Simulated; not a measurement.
# The potential across Cu(110)

A slab of Cu(110) between vacuum on both sides (r²SCAN, 8 × 12 k-points in the plane). The curve is the electrostatic potential energy of an electron, averaged over planes parallel to the surface; zero is the Fermi level.

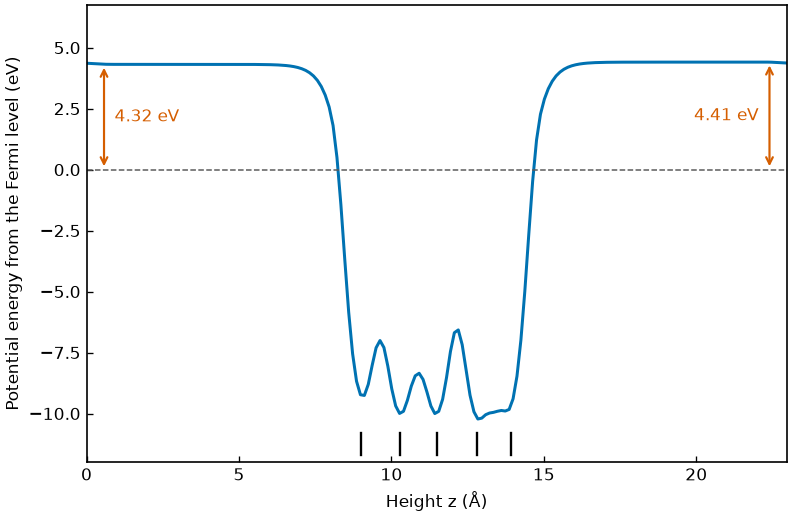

Away from the slab the potential is flat, and its height above the Fermi level is the work function: 4.41 eV on the upper face and 4.32 eV on the lower one. The difference of 0.09 eV is the step that the slab's dipole makes between its two sides. The ticks at the foot mark the five atomic layers, 4.9 Å from the first to the last. Near the atoms the curve depends on how their cores are smoothed; only its flat parts count here. With so few layers the work function can still change by about a tenth of an eV as the slab grows.

Unless a measurement is named, the values are calculated.

Measured cost: 2.3 min on 4 threads of Arm Neoverse V1, shared host (relaxation of atoms, r2SCAN, Cu, 5 atoms, k-mesh 8×12×1, cutoff 500 eV).
